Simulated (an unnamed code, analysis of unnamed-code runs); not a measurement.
# NaF (Fm-3m):H_F (0), local modes and isotope shifts

Which modes are local to H_F in NaF (Fm-3m), and how do they shift with mass?

Program: the unnamed code. Level of theory: plane-wave PAW DFT, PBEsol; finite-displacement force constants among the atoms nearest to a defect, the others at rest. Results are calculated unless marked as measured.

## 1. The starting structure

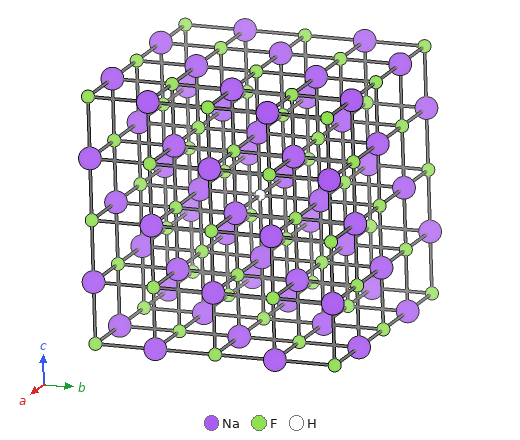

The starting structure, seen slightly off an axis (sodium purple, fluorine green, hydrogen white). Some periodic images of atoms are drawn too.

The cell holds 64 atoms: 32 Na, 31 F and 1 H. Cell: a = 9.260 Å, b = 9.260 Å, c = 9.260 Å, α = 90.0°, β = 90.0°, γ = 90.0°. It derives from NaF (space group Fm-3m). Nearest the centre at fractional (0.250, 0.500, 0.500): H31 at 0.00 Å, Na57 at 2.33 Å, Na27 at 2.33 Å, Na12 at 2.34 Å, Na28 at 2.34 Å, Na25 at 2.34 Å, Na19 at 2.34 Å, F61 at 3.28 Å.

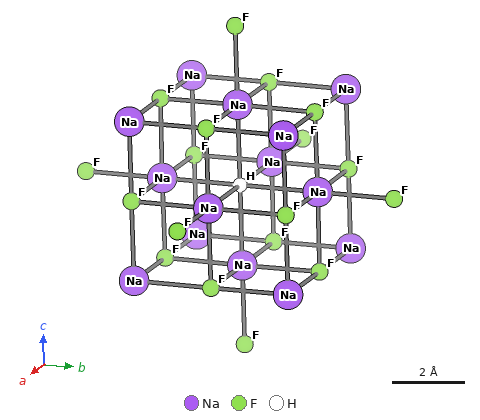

The atoms within 5 Å of the centre.

The cell's shortest repeat is 9.3 Å.

## 2. Vibrational modes, charge 0

Displacing only the atoms next to the defect is far cheaper than the whole cell and serves for modes that stay there; each atom costs up to six self-consistent solves.

The 7 atoms nearest to the defect's light atom are displaced in turn, the others stay at rest.

File phon.q0/input.yaml:

```yaml
crystal:
  lattice:
    - [9.26, 0.0, 0.0]
    - [0.0, 9.26, 0.0]
    - [0.0, 0.0, 9.26]
  atoms:
    - { symbol: Na, position: [-0.0004120389, -0.0002153762, -0.00028069785] }
    - { symbol: Na, position: [-0.00033380907, 0.24985695911, 0.24974919079] }
    - { symbol: Na, position: [0.24975040184, -6.254596e-05, 0.24931814383] }
    - { symbol: Na, position: [0.24947853699, 0.24948762473, -0.00025656709] }
    - { symbol: F, position: [-0.00027928104, -2.903189e-05, 0.24977657144] }
    - { symbol: F, position: [-0.00043988114, 0.24987725065, -0.00025988445] }
    - { symbol: F, position: [0.24950238371, -5.027478e-05, -0.00031782054] }
    - { symbol: F, position: [0.24969102505, 0.24954880275, 0.24939920384] }
    - { symbol: Na, position: [-0.00077265234, -6.656056e-05, 0.49957618452] }
    - { symbol: Na, position: [-0.0004106473, 0.24997517595, 0.74958649247] }
    - { symbol: Na, position: [0.24954138794, 3.475872e-05, 0.7500626939] }
    - { symbol: Na, position: [0.24966639647, 0.24764067364, 0.49965135958] }
    - { symbol: F, position: [-0.00039402459, -9.446524e-05, 0.74957819537] }
    - { symbol: F, position: [-0.00077366129, 0.24948264004, 0.49966515208] }
    - { symbol: F, position: [0.24972782447, 5.541792e-05, 0.49975128852] }
    - { symbol: F, position: [0.2495532952, 0.24960381983, 0.75015084311] }
    - { symbol: Na, position: [-0.00076077177, 0.49993265812, -0.00032780592] }
    - { symbol: Na, position: [-0.0003060586, 0.74981325883, 0.24972813015] }
    - { symbol: Na, position: [0.2496539417, 0.49985725074, 0.2473041736] }
    - { symbol: Na, position: [0.24977971405, 0.75029374515, -0.00023158594] }
    - { symbol: F, position: [-0.0006463424, 0.49979537322, 0.24927935588] }
    - { symbol: F, position: [-0.00027843128, 0.74979928646, -0.0003912786] }
    - { symbol: F, position: [0.24958892355, 0.49978989094, -0.00034114643] }
    - { symbol: F, position: [0.2496764342, 0.75039940811, 0.24922330031] }
    - { symbol: Na, position: [-0.00259401495, 0.49998572419, 0.49970750851] }
    - { symbol: Na, position: [-0.00015976917, 0.74991340668, 0.74963984322] }
    - { symbol: Na, position: [0.24964619268, 0.49993555465, 0.75209752936] }
    - { symbol: Na, position: [0.24966623347, 0.75243987776, 0.49964665274] }
    - { symbol: F, position: [-0.00088040631, 0.49991017998, 0.75001654063] }
    - { symbol: F, position: [-0.00070035232, 0.75042463161, 0.4995947934] }
    - { symbol: H, position: [0.24982638862, 0.50038266679, 0.49981244837] }
    - { symbol: F, position: [0.24964134823, 0.75038226462, 0.75011485462] }
    - { symbol: Na, position: [0.49967141381, 0.00012425388, -0.00029582146] }
    - { symbol: Na, position: [0.49967944411, 0.25000574522, 0.24981772008] }
    - { symbol: Na, position: [0.74964156404, -0.0002121122, 0.2496020374] }
    - { symbol: Na, position: [0.74971552013, 0.2499004725, -0.00022880433] }
    - { symbol: F, position: [0.49951420283, -7.044777e-05, 0.24977429076] }
    - { symbol: F, position: [0.49959464053, 0.2497580477, -0.00033856251] }
    - { symbol: F, position: [0.74965485927, -0.0002383287, -0.00022966893] }
    - { symbol: F, position: [0.74950423482, 0.24988749398, 0.2496353674] }
    - { symbol: Na, position: [0.50003802514, -6.374801e-05, 0.49971443476] }
    - { symbol: Na, position: [0.4995462932, 0.25004965767, 0.74962822362] }
    - { symbol: Na, position: [0.74966617577, 4.51466e-06, 0.74974899382] }
    - { symbol: Na, position: [0.74964565921, 0.2495519583, 0.49959304821] }
    - { symbol: F, position: [0.49960035313, -0.00016418206, 0.74975512126] }
    - { symbol: F, position: [0.50012362645, 0.24964224459, 0.49986123663] }
    - { symbol: F, position: [0.74959641186, -1.97695e-06, 0.49963309278] }
    - { symbol: F, position: [0.74969368363, 0.24994188276, 0.74972250585] }
    - { symbol: Na, position: [0.50010181093, 0.49973578008, -0.00024450997] }
    - { symbol: Na, position: [0.49971329438, 0.749839612, 0.24968847279] }
    - { symbol: Na, position: [0.74977087417, 0.50000281885, 0.2494761224] }
    - { symbol: Na, position: [0.74957517562, 0.74979862768, -0.00044260909] }
    - { symbol: F, position: [0.50005290601, 0.49985682176, 0.24917767593] }
    - { symbol: F, position: [0.49959942671, 0.74990075101, -0.00018940978] }
    - { symbol: F, position: [0.74970043813, 0.4999916308, -0.00026770287] }
    - { symbol: F, position: [0.74976198479, 0.74984087992, 0.24976046334] }
    - { symbol: Na, position: [0.50206611442, 0.50013781744, 0.49970120081] }
    - { symbol: Na, position: [0.49948181428, 0.7499174042, 0.7497275321] }
    - { symbol: Na, position: [0.74970120841, 0.499894109, 0.7500301013] }
    - { symbol: Na, position: [0.74971468545, 0.75039814386, 0.49990648532] }
    - { symbol: F, position: [0.50020003259, 0.50002250972, 0.75027640677] }
    - { symbol: F, position: [0.50017989455, 0.75031178487, 0.4996669432] }
    - { symbol: F, position: [0.74972663674, 0.49984723662, 0.49950319268] }
    - { symbol: F, position: [0.74971320729, 0.74987559761, 0.74951029952] }
  host:
    repeats: [2, 2, 2]
    atoms:
      - { symbol: Na, position: [0.0, 0.0, 0.0] }
      - { symbol: Na, position: [0.0, 0.5, 0.5] }
      # ... 6 more atoms of the perfect host
basis:
  ecutwfc: 420
  xc_grid: 2
hamiltonian:
  xc: pbesol
kpoints:
  mp_grid: { grid: [1, 1, 1] }
scf:
  occupations: { method: fermi_dirac, width: 0.01 }
  max_iter: 80
output: {}
checkpoint:
  read: "../q0.relax_smeared.run"
  write: "../phon.q0.run"
  compress: false
  write_wavefunctions: false
  write_every: 100000
phonons:
  supercell: [1, 1, 1]
  displaced_sites: [11, 18, 24, 26, 27, 30, 56]
```

Command:

```bash
$ dft run input.yaml --threads 8 --pin off --max-ram 14131MiB --backend cpu --events-out ev --progress --plain --runs-dir out
```

Numbers of over 12 decimals in the logs are rounded to 6 here.

The program printed:

```text
[... repeated set-up lines and file paths are left out, and long positions are rounded to six places ...]
Engine: dft, aarch64-unknown-linux-gnu
Pseudopotentials: kind: paw
Pseudopotential: Na, paw, valence charge 9, recommended cutoff 420 eV (normal), Na.paw
Pseudopotential: F, paw, valence charge 7, recommended cutoff 420 eV (normal), F.paw
Pseudopotential: H, paw, valence charge 1, recommended cutoff 420 eV (normal), H.paw
Functional definition: PBEsol
  exchange = pbesol_x
  correlation = pbesol_c
Crystal: 64 atoms, lattice volume = 794.023 Å³
Basis set: ecut = 420 eV, 15515 PW (Γ), exchange–correlation on 128×128×128 points (8 copies of the dense FFT grid, shifted against one another)
Bands: 317, of which v1, the nominal top of the filled ones, is band 253 counted from 1 (252 counted from 0)
Symmetry: 1 space group operations
k-points: 1
Non-local potential: Na, projectors of the file, l = 0: 3, l = 1: 2, l = 2: 1
Non-local potential: F, projectors of the file, l = 0: 2, l = 1: 2, l = 2: 1
Non-local potential: H, projectors of the file, l = 0: 2, l = 1: 1
PAW form: soft (Blöchl's): semilocal exchange-correlation on the pseudo side does not see the compensation charge
PAW frozen core: Na, regenerated for the run's functional, and the local potential with it (the file was generated under x = pbe(κ = 0.804, μ = 0.219515), c = pbe(β = 0.066725))
PAW frozen core: F, regenerated for the run's functional, and the local potential with it (the file was generated under x = pbe(κ = 0.804, μ = 0.219515), c = pbe(β = 0.066725))
PAW one-centre angular grid: Na, 110 points (default); XC on 64 Gauss nodes
PAW one-centre angular grid: F, 110 points (default); XC on 64 Gauss nodes
PAW one-centre angular grid: H, 110 points (default); XC on 64 Gauss nodes
Initial density: read from a saved state, or passed on in memory by an earlier SCF of this step, an earlier step, the calling program or the single point that the run made first
Initial wavefunctions: those read from a saved state, or passed on in memory by an earlier step or the calling program
Functional: x = pbesol(κ = 0.804, μ = 0.123457), c = pbesol(β = 0.046)
iter 1 solved again at ethr=2.55e-12 eV; its pass at ethr=3.10e-3 eV (dr2=1.29e-8 eV) is discarded
SCF iter   1: F=—  HF=-72138.419886 eV  |F-HF|=—  |Δ(HF+E_count)|=         —  Δρ=1.86e-6  dr2=1.21e-8  ethr=2.55e-12  ⟨swp⟩=2.0  Hψ=879  notcnv=0
preconditioner: auto → Resta (q_TF=auto, 2.531 Å⁻¹)  ε∞=2.4  [insulator: Δε(μ)=4.412 eV  Ē_g=23.093 eV  σ=0.010 eV  W_gap=1.00  n_scr=202 (ndim 8)  ℏωp=27.7 eV  f_vac=0.102  D(μ)=0.00/eV (n_scr^D=0)  ε∞_Penn≈2.4]
SCF iter   2: F=—  HF=-72138.419886 eV  |F-HF|=—  |Δ(HF+E_count)|=   3.58e-9  Δρ=4.69e-7  dr2=5.71e-10  ethr=2.40e-12  ⟨swp⟩=2.0  Hψ=569  notcnv=0
SCF iter   3: F=—  HF=-72138.419886 eV  |F-HF|=—  |Δ(HF+E_count)|=  6.11e-10  Δρ=2.08e-7  dr2=9.77e-11  ethr=1.00e-12  ⟨swp⟩=4.0  Hψ=916  notcnv=0
SCF iter   4: F=-72138.419886 eV  HF=-72138.419886 eV  |F-HF|=2.91e-11  |Δ(HF+E_count)|=  2.18e-10  Δρ=8.50e-8  dr2=1.61e-11  ethr=1.00e-12  ⟨swp⟩=3.0  Hψ=827  notcnv=0
SCF 1 converged in 4 iterations: F = -72138.419886 eV  dr2 = 1.61e-11
[...]
SCF 2 converged in 10 iterations: F = -72138.419877 eV  dr2 = 3.01e-13
[...]
SCF 3 converged in 12 iterations: F = -72138.419872 eV  dr2 = 6.77e-13
[...]
SCF 4 converged in 10 iterations: F = -72138.419882 eV  dr2 = 3.29e-13
[...]
SCF 5 converged in 12 iterations: F = -72138.419867 eV  dr2 = 1.10e-12
[...]
SCF 6 converged in 10 iterations: F = -72138.419873 eV  dr2 = 2.71e-13
[...]
SCF 7 converged in 12 iterations: F = -72138.419877 eV  dr2 = 1.07e-12
[...]
SCF 8 converged in 10 iterations: F = -72138.419875 eV  dr2 = 2.68e-13
[...]
SCF 9 converged in 12 iterations: F = -72138.419873 eV  dr2 = 5.93e-13
[...]
SCF 10 converged in 10 iterations: F = -72138.419877 eV  dr2 = 2.59e-13
[...]
SCF 11 converged in 12 iterations: F = -72138.419871 eV  dr2 = 7.01e-13
[...]
SCF 12 converged in 10 iterations: F = -72138.419877 eV  dr2 = 3.76e-13
[...]
SCF 13 converged in 12 iterations: F = -72138.419872 eV  dr2 = 1.02e-12
[...]
SCF 14 converged in 10 iterations: F = -72138.419875 eV  dr2 = 3.01e-13
[...]
SCF 39 converged in 12 iterations: F = -72138.419881 eV  dr2 = 5.23e-13
[...]
SCF 40 converged in 10 iterations: F = -72138.419872 eV  dr2 = 2.82e-13
[...]
SCF 41 converged in 12 iterations: F = -72138.419876 eV  dr2 = 1.21e-12
[...]
SCF 42 converged in 10 iterations: F = -72138.419871 eV  dr2 = 2.80e-13
[...]
SCF 43 converged in 12 iterations: F = -72138.419877 eV  dr2 = 5.70e-13
SCF converged after 4 iterations
Free energy (F): -72138.419886 eV
Harris-Foulkes:  -72138.419886 eV  (|F-HF|=2.91e-11)
Internal energy: -72138.419886 eV  (E = F + TS)
E sigma→0 (E₀):  -72138.419886 eV
Fermi energy:    5.060600 eV
--- Per-component energies (eV) ---
  E_band       = -7445.479555
  E_kinetic    = 10317.373246
  E_local      = -54051.733936  (includes V_loc(G=0)·N_el)
  E_nonlocal   = 6002.306817
  E_hartree    = 19177.585986
  E_xc         = -3708.475111
  E_vxc        = -4787.734748  (∫ρ·V_xc dr)
  E_paw        = -14111.409646  (= ΣΔE_a)
  E_vpaw       = -3280.923009  (= ΣTr[D̂ρ^β])
  E_aug_tail   = 0.060082  (compensation charges beyond the density's cutoff)
  E_ewald      = -35767.193246
  E_core_change = 3.065922  (= ΣΔE_core)
  E_smearing   = -0.000000  (= −TS)
  E_closure    = 0.000000  (closes the sum)
  Σ components = -72138.419886   (vs F -72138.419886, Δ=0.00e0)
--- Forces (eV/Å), atoms counted from 1 ---
  atom   1  Na    -0.00142128     0.00143078    -0.00090143
  atom   2  Na     0.00047809     0.00297241     0.00056527
  [... 9 atoms left out ...]
  atom  12  Na     0.00020591    -0.00012783     0.00258837
  [... 6 atoms left out ...]
  atom  19  Na     0.00109459     0.00307719    -0.00074320
  [... 5 atoms left out ...]
  atom  25  Na    -0.00254051    -0.00080120    -0.00121889
  [... 1 atom left out ...]
  atom  27  Na     0.00041910     0.00120227     0.00098341
  atom  28  Na     0.00164483     0.00058887     0.00026512
  [... 2 atoms left out ...]
  atom  31  H     -0.00238216    -0.00762584    -0.00168305
  [... 14 atoms left out ...]
  atom  46  F     -0.00313736    -0.00009759    -0.00337907
  [... 10 atoms left out ...]
  atom  57  Na     0.00151071    -0.00379617     0.00051102
  [... 3 atoms left out ...]
  atom  61  F     -0.00385148    -0.00194642    -0.00433311
  atom  62  F     -0.00281375     0.00210542     0.00089129
  [... 2 atoms left out ...]
  max |Σ_I F_I| component: 4.14e-4 eV/Å
--- Band table (eV) ---
  k-point 0: bands = ["-45.8754", "-45.8711", "-45.8707", "-45.8702", [... 309 left out ...] "15.6778", "15.6780", "15.6862", "15.6939"]
--- Phonons: 42 displaced members + reference (amplitude 0.0025 Å, Σ member SCF iterations 462) ---
  symmetry images taken by strict's conditions (phonons.symmetry_images: auto; settled by no image being taken that strict refuses)
  force constants formed among 7 of 64 sites (Na 11, Na 18, Na 24, Na 26, Na 27, H 30, Na 56); the other 57 at rest. The modes move the named sites alone.
  the frequencies, the zero-point energy and the sums are of the block with the acoustic sum rule laid on its rows. Row sums over every site: 3.2e-3 eV/Å² at the most
  transpose residual: 7.7e-6 eV/Å²
  largest component of a force at the reference: 7.6e-3 eV/Å on a named site, 7.1e-3 eV/Å on a site at rest
  frequencies among the named sites at Γ of the cell (cm⁻¹): 181.08 181.21 181.25 185.71 185.83 185.91 196.57 196.66 203.54 203.58 203.70 226.79 226.84 226.93 231.38 231.46 231.51 251.18 799.22 799.36 799.92
  unstable modes among the named sites: 0
  frequencies as built, with no sum rule (cm⁻¹): 180.98 181.11 181.16 185.61 185.74 185.82 196.48 196.56 203.46 203.50 203.62 226.72 226.76 226.85 231.31 231.39 231.43 251.11 799.22 799.34 799.93
  zero-point energy: 0.379989 eV/cell   skipped modes (ω ≤ 0): 0
  not written: the harmonic force-constant file, the file of eigenvectors (these modes' are written with the force constants), the density of states and the dispersion, which are of every site
```

Run time: 2.1 min. Hardware: 8 threads of Arm Neoverse V2, shared host; peak memory 1.1 GiB.

Frequencies (cm⁻¹): 181, 181, 181, 186, 186, 186, 197, 197, 204, 204, 204, 227, 227, 227, 231, 231, 232, 251, 799, 799, 800.

The highest modes, neighbours within 0.3 cm⁻¹ together, with the atoms that hold the largest share of the mass-weighted motion:

| mode (cm⁻¹) | modes | mostly on | share |
| --- | --- | --- | --- |
| 800 | 1 | H31 | 0.99 |
| 799 | 2 | H31 | 0.99 |
| 251 | 1 | 6 Na atoms | 1.00 |
| 231 | 3 | 6 Na atoms | 1.00 |
| 227 | 3 | 6 Na atoms | 1.00 |

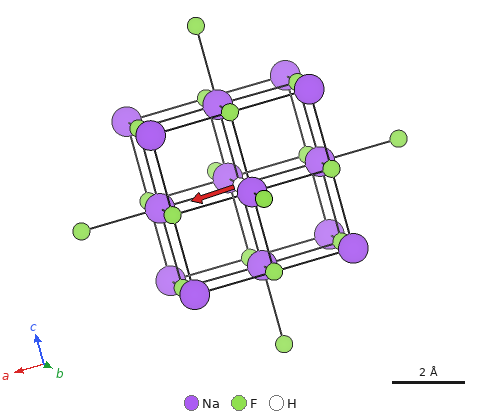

Displacements in the mode at 800 cm⁻¹; arrows are exaggerated.

The same force constants with one atom's mass changed (harmonic; one of equivalent atoms and modes; a selection: the three modes with most weight on each atom were tried, and rows pass where the shift fits the atom's share). 0.113 u is the muon, whose zero-point motion makes the harmonic value poor.

| atom | mass (u) | new mass (u) | mode (cm⁻¹) | with the new mass (cm⁻¹) | old over new |
| --- | --- | --- | --- | --- | --- |
| H31 | 1.008 | 0.113 | 800 | 2380 | 0.336 |
| H31 | 1.008 | 0.113 | 799 | 2378 | 0.336 |
| H31 | 1.008 | 2.014 | 800 | 567 | 1.410 |
| H31 | 1.008 | 2.014 | 799 | 567 | 1.410 |
| H31 | 1.008 | 3.016 | 800 | 465 | 1.720 |
| H31 | 1.008 | 3.016 | 799 | 465 | 1.720 |

## 3. Summary of results

```
atoms displaced      : 7
highest modes        : 800, 799 (2 modes), 251, 231 (3 modes) cm⁻¹
highest mode lies on : H31, share 0.99
```

The highest mode among the displaced atoms lies at 800 cm⁻¹, with a share of 0.99 on H31. More than 3 % above the host's highest zone-centre mode (400 cm⁻¹, from a linear-response run of the host's unit cell, which may be at another functional or a lower cutoff, so it is good to some per cent) lie 800 cm⁻¹ (H31), 799 cm⁻¹ (2 modes, H31). A mode above the host's spectrum can't spread into the crystal, and holding atoms can only lower the highest mode, so that one is local unless the host has higher modes off the zone centre. In the relaxed cell the nearest neighbours of H31 are Na28 at 2.33 Å, Na57 at 2.34 Å and Na27 at 2.34 Å. Whether the electrons beyond those of H⁺ bind to the hydrogen or fill the cell's lowest conduction state wasn't tested here; in the second case these are the modes of H⁺ beside free electrons. Deuterium moves the 800 cm⁻¹ mode to 567 cm⁻¹, a ratio of 1.410 against √2 = 1.414 for a hydrogen on a fixed wall. Limits: harmonic modes at zero temperature, the far atoms held, one cell of 64 atoms sampled at the zone centre, and PBEsol's own bond lengths, which move frequencies by a few per cent.

[Logs are printed without paths, hosts, clocks, repeated set-up lines and the standing remarks that a program may print on its own settings, such as how far it seeks lower states.]

[Hosts, paths, dates, database ids (printed as entryN), source tags and the programs' standing remarks are cut or masked in the printed files.]

[For some hosts the program warned that the k-mesh of the response run may be too coarse for force constants and the static dielectric constant; such warnings are not shown here.]
